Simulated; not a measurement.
**Geometry relaxation, with input and output: AlH$_{4}$Br**

AlH$_{4}$Br, computed with RKS B3LYP/def2-SVP.

The input holds or restrains some coordinates. It belongs to a series of runs on one base structure; here: pulled along the bonds that form and break, towards end B. Figures and captions count atoms from 1; the log counts them from 0 in places.

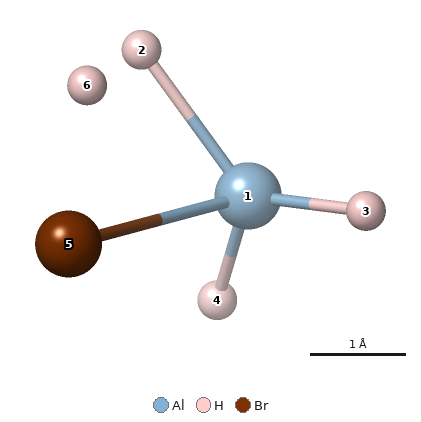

*The structure as given in the input (ball-and-stick view, seen at a tilt; atoms are numbered from 1 in the order of the input). Sticks mark near contacts.*

Bond lengths as drawn: Al–Br 2.71 Å and Al–H 1.56 to 1.91 Å.

## Key numbers

| quantity | value |
| --- | --- |
| outcome | converged under the restraints of the input |
| total energy | −76699.7976 eV |
| mean-field energy | −76699.7976 eV |
| largest force (length of the vector) at the end, held atoms and coordinates included | 1.790 eV/Å |
| hardware | 1 thread of Intel Xeon (Sapphire Rapids), 32 GiB of memory available, shared host |
| wall time | 12 s |
| peak memory | 0.15 GiB |

## Input
```yaml
crystal:
  periodic: [false, false, false]
  atoms:
    - { symbol: Al, position_ang: [0.0, 0.0, 0.0] }
    - { symbol: H, position_ang: [0.0, 0.0, 1.91] }
    - { symbol: H, position_ang: [1.351, 0.0, -0.78] }
    - { symbol: H, position_ang: [-1.351, 0.0, -0.78] }
    - { symbol: Br, position_ang: [0.1133, -2.5693, 0.8545] }
    - { symbol: H, position_ang: [0.0424, -0.9624, 2.0002] }
basis:
  gaussian: { orbitals: def2-SVP }
hamiltonian:
  xc: b3lyp
relax:
  f_tol: 0.15
  max_steps: 25
  restrain:
    - { distance: [0, 4], at: 2.41, k: 30.0 }
    - { distance: [5, 1], at: 0.66, k: 30.0 }
    - { distance: [0, 1], at: 2.76, k: 30.0 }
    - { distance: [5, 4], at: 2.75, k: 30.0 }
output:
  orbitals: {}
```

Launched with:
```bash
dft run input.yaml --threads 1 --pin off --max-ram 2048MiB --backend cpu --events-out ev --progress --plain --runs-dir out
```

## Log
```
The last accepted step is kept in [file] (removed where the run ends without a failure and the disk answers)
Engine: dft, x86_64-unknown-linux-gnu
Functional definition: B3LYP
  parameter a0 = 0.2
  parameter ax = 0.72
  parameter ac = 0.81
  exchange = (1 - a0 - ax)*slater_x + ax*b88_x + a0*exact_x
  correlation = (1 - ac)*vwn_rpa_c + ac*lyp_c
724 factors; integrals over basis functions are off by at most 4.3e-4 eV
mean field evaluation 1: about -76697.3269 eV, gradient 1.4e1 eV
mean field evaluation 2: about -76697.2041 eV, gradient 1.6e1 eV
mean field evaluation 4: about -76698.1963 eV, gradient 4.5e-1 eV
mean field evaluation 8: about -76698.2008 eV, gradient 1.7e-2 eV
mean field -76698.20082718 eV, -2818.6068924911 hartree, gradient 1.2e-5 eV, S^2 0.000000; 0 other end points of the search recorded, 0 dependent functions left out
the calculation of the forces begins
reference -76698.20106794 eV, -2818.6069013388 hartree; 26, 26 occupied and 44, 44 virtual orbitals, 724 factors
relax step   1: F+E_penalty+E_count = -76698.20082718 eV  Δ(F+E_penalty+E_count) = +0.000e0 eV  max|allowed force component| = 2.458e0 eV/Å  E_restraint = 22.62095976 eV  max|allowed force component, restraints' pulls added| = 2.904e1 eV/Å  Δτ_max = 0.0000 Å  (23 SCF iters, accepted)
  distance Al 0 - Br 4 = 2.7100 Å
  distance H 5 - H 1 = 0.9675 Å
  distance Al 0 - H 1 = 1.9100 Å
  distance H 5 - Br 4 = 1.9748 Å
these checks for a lower state are left out or cut short: starts, cluster_reference, orbital_swaps, neighbouring_geometries, increment
724 factors; integrals over basis functions are off by at most 4.3e-4 eV
mean field evaluation 16: about -76697.9300 eV, gradient 9.9e0 eV
mean field -76698.59922261 eV, -2818.6215332533 hartree, gradient 9.6e-6 eV, S^2 0.000000; 0 other end points of the search recorded, 0 dependent functions left out
the calculation of the forces begins
reference -76698.59946327 eV, -2818.6215420973 hartree; 26, 26 occupied and 44, 44 virtual orbitals, 724 factors
relax step   2: F+E_penalty+E_count = -76698.59922261 eV  Δ(F+E_penalty+E_count) = -3.984e-1 eV  max|allowed force component| = 3.506e0 eV/Å  E_restraint = 8.30727217 eV  max|allowed force component, restraints' pulls added| = 1.557e1 eV/Å  Δτ_max = 0.1937 Å  (30 SCF iters, accepted)
  distance Al 0 - Br 4 = 2.6475 Å
  distance H 5 - H 1 = 0.7695 Å
  distance Al 0 - H 1 = 2.2441 Å
  distance H 5 - Br 4 = 2.2818 Å
these checks for a lower state are left out or cut short: starts, cluster_reference, orbital_swaps, neighbouring_geometries, increment
724 factors; integrals over basis functions are off by at most 4.6e-4 eV
mean field -76699.10769526 eV, -2818.6402192785 hartree, gradient 1.9e-5 eV, S^2 0.000000; 0 other end points of the search recorded, 0 dependent functions left out
the calculation of the forces begins
reference -76699.10793335 eV, -2818.6402280282 hartree; 26, 26 occupied and 44, 44 virtual orbitals, 724 factors
relax step   3: F+E_penalty+E_count = -76699.10769526 eV  Δ(F+E_penalty+E_count) = -5.085e-1 eV  max|allowed force component| = 3.443e0 eV/Å  E_restraint = 1.77075347 eV  max|allowed force component, restraints' pulls added| = 7.481e0 eV/Å  Δτ_max = 0.1949 Å  (26 SCF iters, accepted)
  distance Al 0 - Br 4 = 2.5185 Å
  distance H 5 - H 1 = 0.6938 Å
  distance Al 0 - H 1 = 2.5202 Å
  distance H 5 - Br 4 = 2.5318 Å
these checks for a lower state are left out or cut short: starts, cluster_reference, orbital_swaps, neighbouring_geometries, increment
724 factors; integrals over basis functions are off by at most 5.6e-4 eV
mean field evaluation 32: about -76699.6096 eV, gradient 1.1e-1 eV
mean field -76699.61286409 eV, -2818.6587838905 hartree, gradient 4.0e-6 eV, S^2 0.000000; 0 other end points of the search recorded, 0 dependent functions left out
the calculation of the forces begins
reference -76699.61310479 eV, -2818.6587927361 hartree; 26, 26 occupied and 44, 44 virtual orbitals, 724 factors
relax step   4: F+E_penalty+E_count = -76699.61286409 eV  Δ(F+E_penalty+E_count) = -5.052e-1 eV  max|allowed force component| = 3.406e0 eV/Å  E_restraint = 0.04612044 eV  max|allowed force component, restraints' pulls added| = 2.674e0 eV/Å  Δτ_max = 0.1932 Å  (26 SCF iters, accepted)
  distance Al 0 - Br 4 = 2.3840 Å
  distance H 5 - H 1 = 0.6890 Å
  distance Al 0 - H 1 = 2.7366 Å
  distance H 5 - Br 4 = 2.7183 Å
these checks for a lower state are left out or cut short: starts, cluster_reference, orbital_swaps, neighbouring_geometries, increment
724 factors; integrals over basis functions are off by at most 6.1e-4 eV
mean field -76699.77250496 eV, -2818.6646505841 hartree, gradient 1.6e-5 eV, S^2 0.000000; 0 other end points of the search recorded, 0 dependent functions left out
the calculation of the forces begins
reference -76699.77274694 eV, -2818.6646594770 hartree; 26, 26 occupied and 44, 44 virtual orbitals, 724 factors
relax step   5: F+E_penalty+E_count = -76699.77250496 eV  Δ(F+E_penalty+E_count) = -1.596e-1 eV  max|allowed force component| = 1.873e0 eV/Å  E_restraint = 0.07363673 eV  max|allowed force component, restraints' pulls added| = 5.959e-1 eV/Å  Δτ_max = 0.1964 Å  (26 SCF iters, accepted)
  distance Al 0 - Br 4 = 2.3776 Å
  distance H 5 - H 1 = 0.7170 Å
  distance Al 0 - H 1 = 2.7745 Å
  distance H 5 - Br 4 = 2.7699 Å
these checks for a lower state are left out or cut short: starts, cluster_reference, orbital_swaps, neighbouring_geometries, increment
724 factors; integrals over basis functions are off by at most 6.2e-4 eV
mean field -76699.80844211 eV, -2818.6659712502 hartree, gradient 2.2e-5 eV, S^2 0.000000; 0 other end points of the search recorded, 0 dependent functions left out
the calculation of the forces begins
reference -76699.80868331 eV, -2818.6659801141 hartree; 26, 26 occupied and 44, 44 virtual orbitals, 724 factors
relax step   6: F+E_penalty+E_count = -76699.80844211 eV  Δ(F+E_penalty+E_count) = -3.594e-2 eV  max|allowed force component| = 1.065e0 eV/Å  E_restraint = 0.14890366 eV  max|allowed force component, restraints' pulls added| = 2.278e0 eV/Å  Δτ_max = 0.1973 Å  (22 SCF iters, rejected (line search))
  distance Al 0 - Br 4 = 2.3792 Å
  distance H 5 - H 1 = 0.7532 Å
  distance Al 0 - H 1 = 2.7485 Å
  distance H 5 - Br 4 = 2.7623 Å
these checks for a lower state are left out or cut short: starts, cluster_reference, orbital_swaps, neighbouring_geometries, increment
724 factors; integrals over basis functions are off by at most 6.1e-4 eV
mean field -76699.79738462 eV, -2818.6655648949 hartree, gradient 1.9e-5 eV, S^2 0.000000; 0 other end points of the search recorded, 0 dependent functions left out
the calculation of the forces begins
reference -76699.79762599 eV, -2818.6655737649 hartree; 26, 26 occupied and 44, 44 virtual orbitals, 724 factors
relax step   7: F+E_penalty+E_count = -76699.79738462 eV  Δ(F+E_penalty+E_count) = -2.488e-2 eV  max|allowed force component| = 1.745e0 eV/Å  E_restraint = 0.07534262 eV  max|allowed force component, restraints' pulls added| = 5.449e-2 eV/Å  Δτ_max = 0.0370 Å  (22 SCF iters, accepted)
  distance Al 0 - Br 4 = 2.3745 Å
  distance H 5 - H 1 = 0.7208 Å
  distance Al 0 - H 1 = 2.7566 Å
  distance H 5 - Br 4 = 2.7577 Å
724 factors; integrals over basis functions are off by at most 6.1e-4 eV
mean field evaluation 64: about -76699.7974 eV, gradient 1.4e-2 eV
```

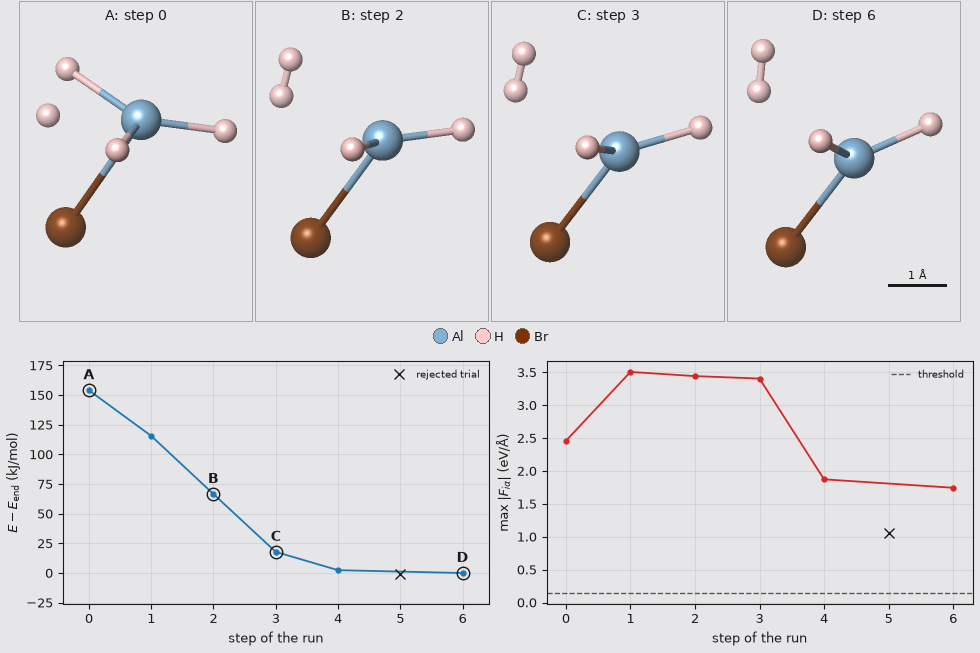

*Frames of the restrained relaxation (ball-and-stick view, seen at a tilt) above the curves, on which the letters mark them (the first geometry is step 0 here and step 1 in the log).*

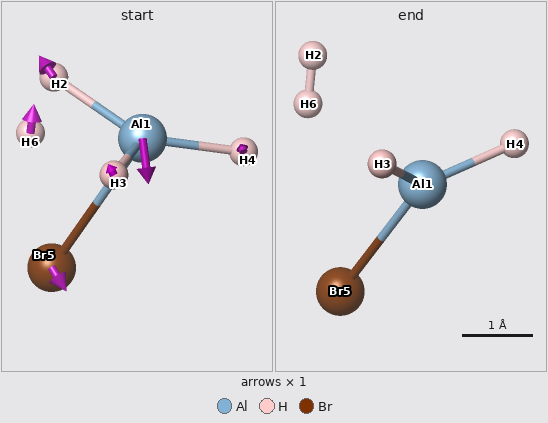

*Before (left) and after (right) the restrained relaxation, at one scale (ball-and-stick view, seen at a tilt). The pink arrows give the displacements, at true length.*

The largest move after the best rigid fit is that of Al1, 0.67 Å. Largest moves by element: Al 0.67 Å, H 0.44 Å, Br 0.42 Å. Distances before and after: Al1–H2 1.910 → 2.757 Å, Al1–Br5 2.710 → 2.375 Å, H2–H6 0.968 → 0.721 Å, Al1–H3 1.560 → 1.572 Å. New bonds form: H2–H6 (0.97 → 0.72 Å). Among the angles that change: H3–Al1–Br5 97.0° → 117.0°, H4–Al1–Br5 101.2° → 117.0°, H3–Al1–H4 120.0° → 125.9°. The energy falls by 154.0 kJ/mol in 6 geometry steps. Largest force component: 2.5 eV/Å at the start, 1.7 eV/Å at the end. The line search rejected the trial step at point 5 (counted from 0) and went back. (Atoms are counted from 1 in the order of the input.)

```
mean field -76699.79738462 eV, -2818.6655648949 hartree, gradient 1.9e-5 eV, S^2 0.000000; 1 other end points of the search recorded, 0 dependent functions left out
the calculation of the forces begins
reference -76699.79762599 eV, -2818.6655737649 hartree; 26, 26 occupied and 44, 44 virtual orbitals, 724 factors
Total energy: -76699.79762599 eV, -2818.6655737649 hartree
Atom 0 at     0.025302    -0.552869    -0.369271 Å, force     0.025038    -0.933709     0.462721 eV/Å
Atom 1 at     0.003311     0.139109     2.298926 Å, force    -0.057822     1.745016     0.394877 eV/Å
Atom 2 at     1.407159     0.139353    -0.655411 Å, force     0.021775     0.007042    -0.005306 eV/Å
Atom 3 at    -1.391229     0.071014    -0.641772 Å, force    -0.023861     0.006098    -0.007461 eV/Å
Atom 4 at     0.083928    -2.773957     0.468369 Å, force    -0.019773     0.756363    -0.500184 eV/Å
Atom 5 at     0.027230    -0.554350     2.103859 Å, force     0.054643    -1.580809    -0.344647 eV/Å
Dipole moment:    -0.009402     0.356600    -0.050028 e Å
```

## Trajectory as extended XYZ (Å, eV, eV/Å), 7 frames, from step=1 to step=7
```
6
Properties=species:S:1:pos:R:3:forces:R:3 step=1 energy=-76698.20083
Al    0.0000    0.0000    0.0000    0.1114  -2.4584   0.4128
H     0.0000    0.0000    1.9100    0.0236  -0.3316  -0.0201
H     1.3510    0.0000   -0.7800    0.4052   0.6391   0.3283
H    -1.3510    0.0000   -0.7800   -0.4259   0.5518   0.3588
Br    0.1133   -2.5693    0.8545   -0.0761   0.6554   0.0958
H     0.0424   -0.9624    2.0002   -0.0383   0.9437  -1.1756
6
Properties=species:S:1:pos:R:3:forces:R:3 step=2 energy=-76698.59922
Al    0.0041   -0.1167   -0.1394    0.0659  -3.5064   0.7090
H     0.0010   -0.0208    2.1026   -0.0474   1.1499   0.1779
H     1.3667    0.0069   -0.7847    0.9547   0.8388   0.0157
H    -1.3658    0.0057   -0.7836   -0.8872   0.7314   0.1053
Br    0.1148   -2.6173    0.7232   -0.0998   1.0439  -0.6472
H     0.0348   -0.7894    2.0866    0.0139  -0.2576  -0.3607
6
Properties=species:S:1:pos:R:3:forces:R:3 step=3 energy=-76699.10769
Al    0.0080   -0.2725   -0.2565    0.0144  -3.1711   0.5832
H    -0.0003    0.0123    2.2475   -0.1505   3.4428   0.4151
H     1.3892    0.0258   -0.7866    0.8959   0.7898  -0.0647
H    -1.3858    0.0222   -0.7831   -0.7745   0.6532   0.0407
Br    0.1146   -2.6410    0.5930   -0.1143   1.1868  -0.6424
H     0.0301   -0.6785    2.1903    0.1290  -2.9014  -0.3320
6
Properties=species:S:1:pos:R:3:forces:R:3 step=4 energy=-76699.61286
Al    0.0102   -0.4452   -0.3430    0.1054  -1.5239   0.0144
H    -0.0022    0.0717    2.3443   -0.1474   3.4056   0.4454
H     1.4274    0.0713   -0.7831   -0.0291   0.2941   0.1505
H    -1.4178    0.0571   -0.7737    0.0296   0.1987   0.1949
Br    0.1106   -2.6745    0.4958   -0.0947   0.7445  -0.4307
H     0.0275   -0.6121    2.2645    0.1363  -3.1190  -0.3746
6
Properties=species:S:1:pos:R:3:forces:R:3 step=5 energy=-76699.77251
Al    0.0304   -0.5895   -0.3717    0.0433  -0.5205   0.4095
H    -0.0048    0.1359    2.3061   -0.0773   1.8734   0.4986
H     1.4009    0.1722   -0.6643   -0.1690  -0.2520   0.0515
H    -1.3787    0.1008   -0.6298    0.1348  -0.2066   0.0265
Br    0.0824   -2.8071    0.4841   -0.0090   0.8355  -0.5492
H     0.0255   -0.5440    2.0803    0.0772  -1.7299  -0.4369
6
Properties=species:S:1:pos:R:3:forces:R:3 step=6 energy=-76699.80844 accepted=F
Al    0.0270   -0.5250   -0.4022    0.0319  -1.0649   0.4746
H     0.0124    0.1343    2.2660   -0.0056   0.4810   0.0727
H     1.4199    0.1371   -0.7180   -0.0334   0.0416   0.0178
H    -1.4008    0.0728   -0.6876    0.0290   0.0404   0.0134
Br    0.0894   -2.7319    0.4845   -0.0238   0.7390  -0.5492
H     0.0078   -0.6189    2.2619    0.0018  -0.2371  -0.0293
6
Properties=species:S:1:pos:R:3:forces:R:3 step=7 energy=-76699.79738
Al    0.0253   -0.5529   -0.3693    0.0250  -0.9337   0.4627
H     0.0033    0.1391    2.2989   -0.0578   1.7450   0.3949
H     1.4072    0.1394   -0.6554    0.0218   0.0070  -0.0053
H    -1.3912    0.0710   -0.6418   -0.0239   0.0061  -0.0075
Br    0.0839   -2.7740    0.4684   -0.0198   0.7564  -0.5002
H     0.0272   -0.5544    2.1039    0.0546  -1.5808  -0.3446
```

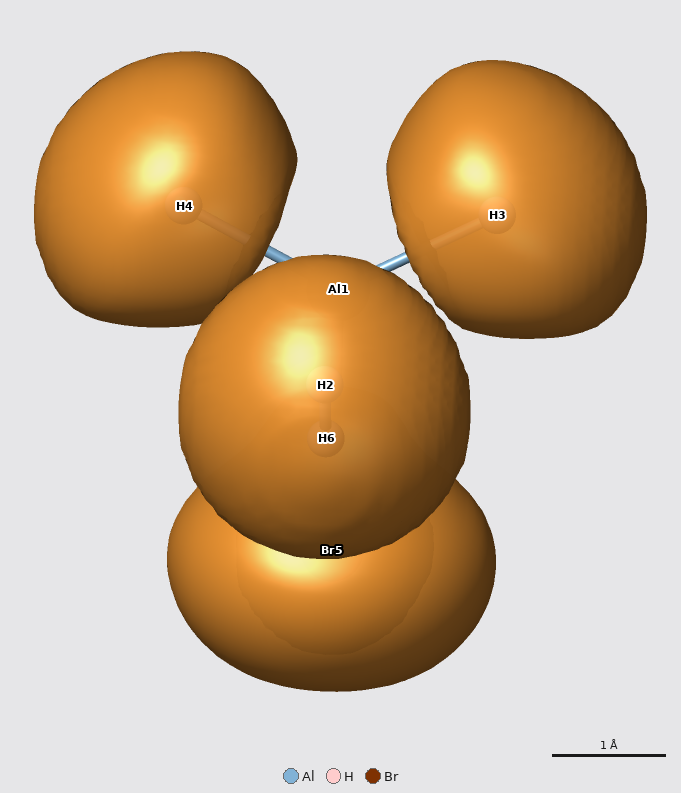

*Isosurface of the electron localisation function at 0.75 (orange), seen at an oblique angle. Core shells and regions of very low density are left out.*

Profiles from the grid: Al1···H6 (2.47 Å): the ELF is only about 0.10 between them; a non-bonded, intermolecular contact. Al–Br (2.37 Å): the ELF peaks at about 0.85 in the valence shell of Br, 1.2 Å from its nucleus, and is about 0.85 at the midpoint.

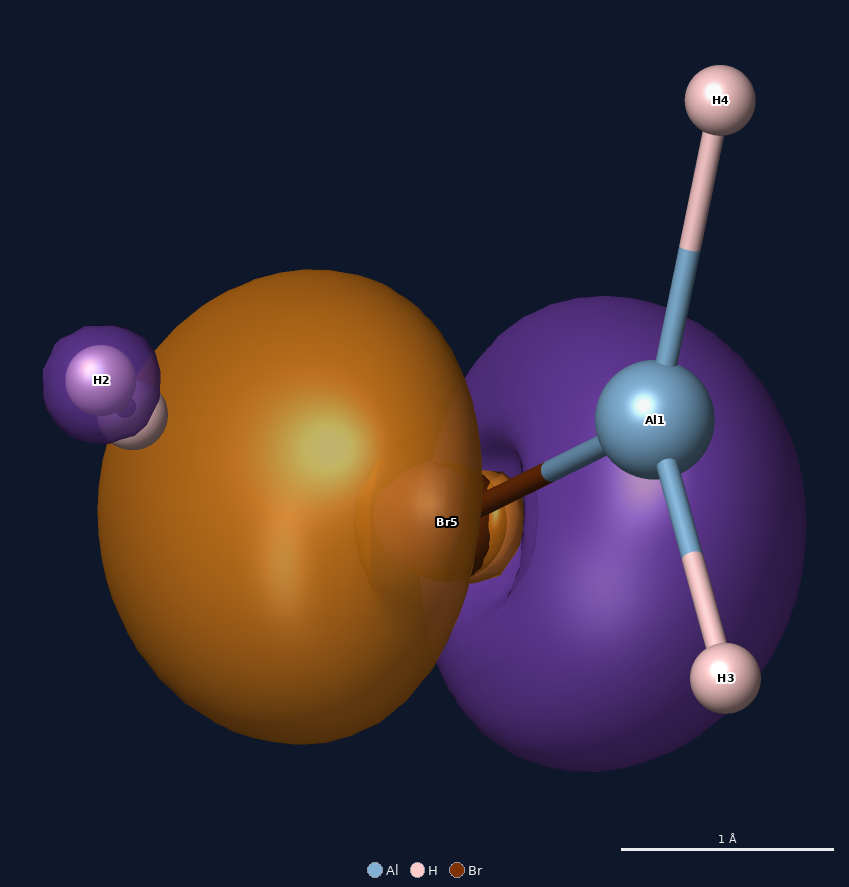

*The HOMO−1 at ±0.15 Å⁻³ᐟ² (orange and purple are the two phases), seen from the side.*

Its energy is −8.01 eV.
